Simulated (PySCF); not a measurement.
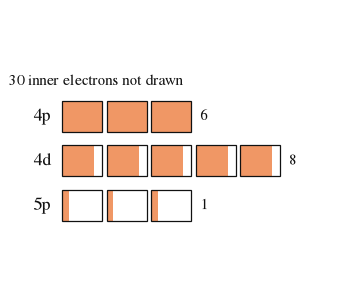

**Figure 1.** The outer shells of the nominal configuration: a box for each of the 2l + 1 orbitals, shaded by the share of the shell that is filled, with the electron count at the right.

## Ag²⁺: atomic calculation

- system: Ag²⁺, configuration 1s2 2s2 2p6 3s2 3p6 3d10 4s2 4p6 4d8 5p1, multiplicity 4.
- method: unrestricted HF, ANO-RCC-VTZP, spin-free X2C-1e, Gaussian nucleus (PySCF)

The input:
```python
from pyscf import gto, scf, dft, mp, cc
import basis_set_exchange as bse
mol = gto.M(atom="Ag 0 0 0", charge=2, spin=3, symmetry="D2h",
            basis=gto.basis.parse(bse.get_basis("ANO-RCC-VTZP", elements=["Ag"], fmt="nwchem")),
            nucmod="G")
mf = scf.UHF(mol).sfx2c1e()
mf.irrep_nelec = {'Ag': (8, 6), 'B1g': (2, 2), 'B2g': (2, 2), 'B3g': (2, 2), 'B1u': (3, 3), 'B2u': (4, 3), 'B3u': (3, 3)}
mf.kernel()
```

The script is an equivalent of what the driver set up; the driver started from orbitals of its own, so the log can be shorter than this script's would be, and it computed the properties (radii, ⟨L²⟩, response) afterwards. It held the occupations shell by shell, which the script's counts by irreducible representation don't always enforce.

Hardware: 1 CPU thread, shared host.

Output (extracts):
```
damping factor = 0
level_shift factor = 0
DIIS = <class 'pyscf.scf.diis.CDIIS'>
diis_start_cycle = 1
diis_space = 10
diis_damp = 0
SCF conv_tol = 1e-09
SCF conv_tol_grad = None
number electrons alpha = 24  beta = 21
cycle= 1 E= -5311.16713353784  delta_E= -0.00831  |g|= 0.0352  |ddm|= 0.0521
cycle= 2 E= -5311.16738688599  delta_E= -0.000253  |g|= 0.00665  |ddm|= 0.0102
cycle= 3 E= -5311.16739972526  delta_E= -1.28e-05  |g|= 0.0011  |ddm|= 0.0035
cycle= 4 E= -5311.16740030176  delta_E= -5.77e-07  |g|= 0.000446  |ddm|= 0.000748
cycle= 5 E= -5311.16740051686  delta_E= -2.15e-07  |g|= 9.04e-05  |ddm|= 0.000706
cycle= 6 E= -5311.16740052749  delta_E= -1.06e-08  |g|= 1.47e-05  |ddm|= 0.000178
cycle= 7 E= -5311.16740052768  delta_E= -1.96e-10  |g|= 2.54e-06  |ddm|= 2.08e-05
converged SCF energy = -5311.16740052768  <S^2> = 3.7525646  2S+1 = 4.0012821
```

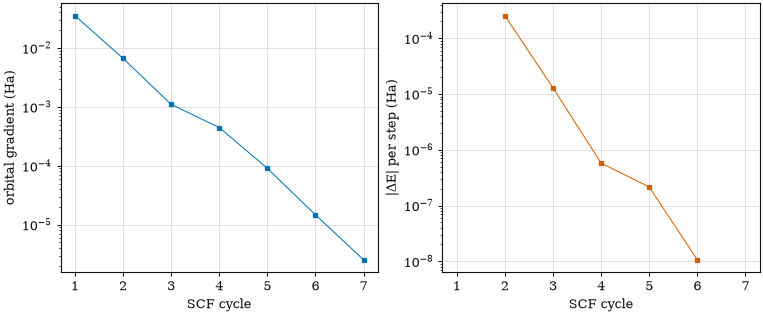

**Figure 2.** Convergence: orbital gradient and change of the energy from step to step (the smallest changes aren't drawn) against the SCF cycle. The residual falls at every step. It goes from 0.035 to 2.5×10⁻⁶ in 7 steps.

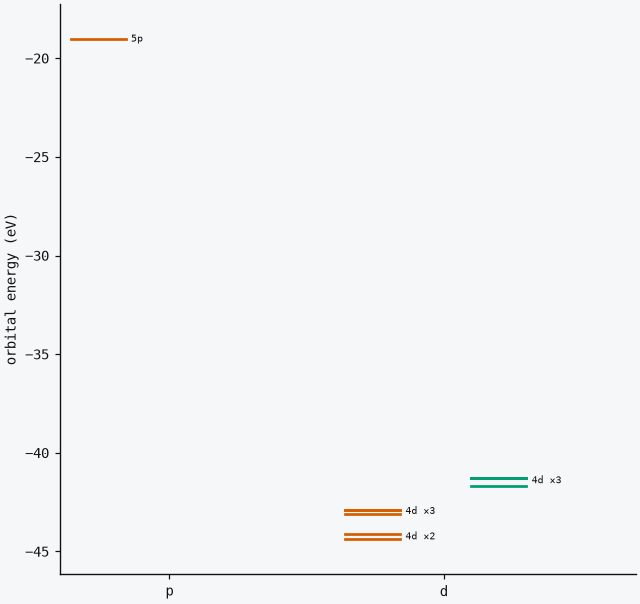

**Figure 3.** Orbital energies of the mean field, from the top down to −44.4 eV, by angular momentum, α spin at the left of each column and β at the right; ×n counts the orbitals under one label. Empty levels that the record names by l alone aren't drawn. The highest filled orbital is 5p α at −19.0 eV, the lowest empty one d β at −22.3 eV.

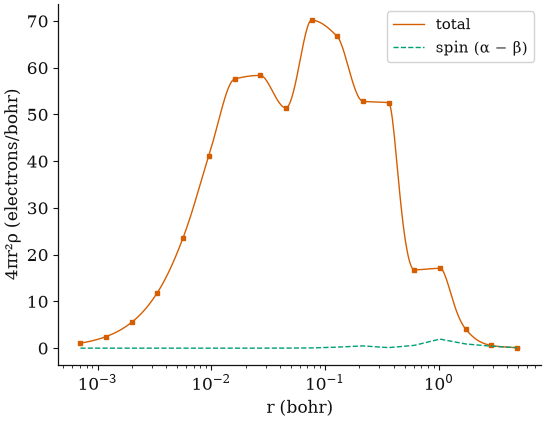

**Figure 4.** Spherically averaged radial density 4πr²ρ of the mean field and its spin part; markers are the stored points, which are sparse, and the line is a monotone interpolation between them. The largest stored value is 70.2 electrons/bohr at r = 0.076 bohr. Root-mean-square radii of the shells: 3s 0.392, 3p 0.394, 4s 0.970, 4p 1.06, 4d 1.36, 5p 3.38 bohr.

Summary:

- outcome: converged
- total energy: −5311.1674 hartree
- ⟨S²⟩: 3.753
- ⟨L²⟩: 14.04
- SCF iterations: 7
- CPU time: 5.4 s (integrals apart)

Notes:

Radii and densities are those of the two-component orbitals, without the picture-change correction, so the innermost s shells come out slightly too small (about 1 % for 1s near Z = 40, more for heavier atoms). This is not the ground configuration of the species. ⟨L²⟩ departs from that of the intended term, so the determinant mixes terms. To bear in mind: unstable response matrix: no polarizability.
